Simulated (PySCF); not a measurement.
## CH6BO2P: one change and its effect

System: CH6BO2P, SMILES COB(O)P.
Method of the first run: GIAO PBE0/6-31G* NMR shielding, non-relativistic, gas phase (PySCF 2.14.0).

The geometry comes from this level: PBE0-D3(BJ)/def2-SVP. Text and figures count atoms from 1; the logs count them from 0 in places.

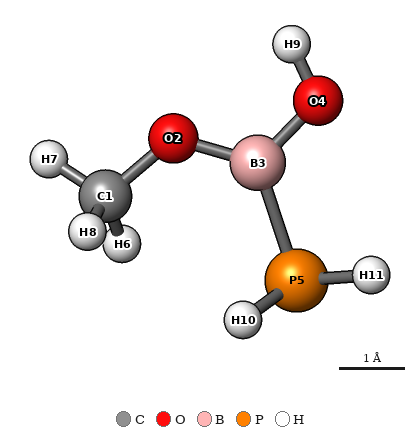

The structure (ball-and-stick view, seen at a tilt; atoms are numbered from 1 in the order of the input).

**Input file, the first run**
```
{"job": {"kind": "nmr", "xc": "PBE0", "basis": "6-31G*", "pop": true}, "charge": 0, "multiplicity": 1}
C      1.540940     0.079236     0.652192
O      0.502985     0.914421     0.215373
B     -0.720548     0.459210    -0.164172
O     -1.652379     1.366162    -0.547924
P     -1.238648    -1.410619    -0.051415
H      1.176406    -0.709507     1.333135
H      2.275641     0.691431     1.194296
H      2.051845    -0.401538    -0.199058
H     -1.306748     2.265564    -0.481891
H     -0.170428    -1.915272    -0.852987
H     -2.186183    -1.360532    -1.112351
```

The first line tells a small driver script what to run in PySCF; the rest is the geometry in Å.

Command:
```bash
OMP_NUM_THREADS=1 python <driver script> task.json out
```

Hardware: 1 CPU thread, shared host.

**Output (the first run)**
```
coarse grid: 9688 points
cycle   1  E = -557.9872426441  dE =  5.160e-01  |g| = 7.655e-01  |ddm| = 2.955e+00
cycle   2  E = -557.8832290893  dE =  1.040e-01  |g| = 1.075e+00  |ddm| = 1.345e+00
cycle   3  E = -558.0996596254  dE = -2.164e-01  |g| = 5.912e-02  |ddm| = 8.140e-01
cycle   4  E = -558.1004772470  dE = -8.176e-04  |g| = 1.910e-02  |ddm| = 8.230e-02
cycle   5  E = -558.1005875382  dE = -1.103e-04  |g| = 3.842e-03  |ddm| = 2.783e-02
cycle   6  E = -558.1005911608  dE = -3.623e-06  |g| = 1.185e-03  |ddm| = 5.033e-03
final grid: 88992 points
cycle   7  E = -558.0504826916  dE = -1.544e-05  |g| = 8.484e-03  |ddm| = 2.016e-02
cycle   8  E = -558.0504743271  dE =  8.365e-06  |g| = 1.104e-02  |ddm| = 1.389e-02
cycle   9  E = -558.0504984178  dE = -2.409e-05  |g| = 1.149e-03  |ddm| = 7.418e-03
cycle  10  E = -558.0504987400  dE = -3.222e-07  |g| = 1.542e-04  |ddm| = 1.209e-03
cycle  11  E = -558.0504987441  dE = -4.063e-09  |g| = 7.628e-05  |ddm| = 1.836e-04
cycle  12  E = -558.0504987453  dE = -1.150e-09  |g| = 1.843e-05  |ddm| = 6.663e-05
cycle  13  E = -558.0504987453  dE = -6.980e-11  |g| = 3.036e-06  |ddm| = 1.820e-05
converged SCF energy = -558.0504987453

GIAO shielding tensors (ppm)
atom      isotropic    diamagn.    paramagn.     s11        s22        s33       span
  0 C      142.607     246.038    -103.431    119.086    120.976    187.758     68.671
  1 O      222.578     390.808    -168.230     53.881    292.713    321.140    267.259
  2 B       80.984     198.846    -117.862     62.159     82.598     98.196     36.037
  3 O      214.277     388.543    -174.265    113.013    256.196    273.623    160.610
  4 P      608.120     969.092    -360.972    552.526    614.213    657.621    105.096
  5 H       28.463      29.620      -1.157     24.259     28.168     32.961      8.702
  6 H       28.389      28.667      -0.278     24.405     26.754     34.009      9.604
  7 H       28.474      29.636      -1.162     25.180     26.438     33.805      8.624
  8 H       28.242      28.682      -0.440     23.156     24.227     37.345     14.189
  9 H       30.072      30.937      -0.865     24.852     28.794     36.570     11.718
 10 H       29.923      29.903       0.020     24.989     27.613     37.166     12.177
```

The second run used a changed input.

**The two runs side by side**

```tsv
quantity	the first run	the second run
outcome	converged	converged
total energy (hartree)	−558.050499	−558.095025
HOMO (eV)	−7.11	−7.13
LUMO (eV)	0.95	0.82
dipole moment (D)	2.30	2.08
shielding of C1 (ppm)	142.6	145.1
shielding of O2 (ppm)	222.6	220.6
shielding of B3 (ppm)	81.0	80.2
shielding of O4 (ppm)	214.3	218.9
shielding of P5 (ppm)	608.1	627.8
shielding of H7 (ppm)	28.4	27.8
shielding of H8 (ppm)	28.5	27.9
SCF iterations	13	12
basis functions	86	104
wall time (shared host)	5.8 s	6.9 s
```

What was changed in the input?

The change (lines with − go, lines with + come):
```diff
-"basis": "6-31G*"
+"basis": "cc-pVDZ"
```

The total energy of the second run is 27.9 kcal/mol lower, which measures the change of settings and not a stability. The LUMO goes from 0.95 to 0.82 eV. The dipole moment goes from 2.30 to 2.08 D. Of all shieldings, the largest change is that of P5, by +19.7 ppm. The SCF takes 12 iterations against 13. The basis functions go from 86 to 104.

**Output (the second run)**
```
coarse grid: 9688 points
cycle   1  E = -557.9775217592  dE =  5.376e-01  |g| = 7.570e-01  |ddm| = 6.032e+00
cycle   2  E = -557.8678884931  dE =  1.096e-01  |g| = 1.080e+00  |ddm| = 2.257e+00
cycle   3  E = -558.0855010269  dE = -2.176e-01  |g| = 5.707e-02  |ddm| = 1.296e+00
cycle   4  E = -558.0862365993  dE = -7.356e-04  |g| = 1.874e-02  |ddm| = 1.590e-01
cycle   5  E = -558.0863386088  dE = -1.020e-04  |g| = 4.094e-03  |ddm| = 5.128e-02
cycle   6  E = -558.0863431422  dE = -4.533e-06  |g| = 1.076e-03  |ddm| = 8.035e-03
final grid: 88992 points
cycle   7  E = -558.0950103287  dE = -2.085e-05  |g| = 7.838e-03  |ddm| = 4.926e-02
cycle   8  E = -558.0950042159  dE =  6.113e-06  |g| = 9.762e-03  |ddm| = 2.716e-02
cycle   9  E = -558.0950243342  dE = -2.012e-05  |g| = 8.883e-04  |ddm| = 1.407e-02
cycle  10  E = -558.0950245181  dE = -1.839e-07  |g| = 1.130e-04  |ddm| = 1.720e-03
cycle  11  E = -558.0950245210  dE = -2.872e-09  |g| = 3.520e-05  |ddm| = 2.316e-04
cycle  12  E = -558.0950245213  dE = -3.024e-10  |g| = 1.553e-05  |ddm| = 8.235e-05
converged SCF energy = -558.0950245213

GIAO shielding tensors (ppm)
atom      isotropic    diamagn.    paramagn.     s11        s22        s33       span
  0 C      145.088     245.311    -100.223    119.448    123.543    192.272     72.824
  1 O      220.573     385.635    -165.063     49.293    291.357    321.068    271.775
  2 B       80.199     205.615    -125.416     59.311     80.838    100.449     41.138
  3 O      218.884     378.348    -159.464    113.785    262.432    280.436    166.652
  4 P      627.847     969.507    -341.660    572.940    642.128    668.472     95.532
  5 H       27.922      30.920      -2.999     23.791     27.479     32.495      8.705
  6 H       27.783      28.544      -0.761     23.722     25.970     33.657      9.935
  7 H       27.890      30.540      -2.651     24.497     25.822     33.350      8.854
  8 H       27.727      31.348      -3.621     22.252     23.435     37.494     15.241
  9 H       29.837      31.689      -1.852     24.676     28.520     36.313     11.637
 10 H       29.681      29.950      -0.269     24.790     27.191     37.062     12.271
```

Hardware used for the timed runs behind this: one thread of Arm Neoverse V2. The machines were shared with other jobs.
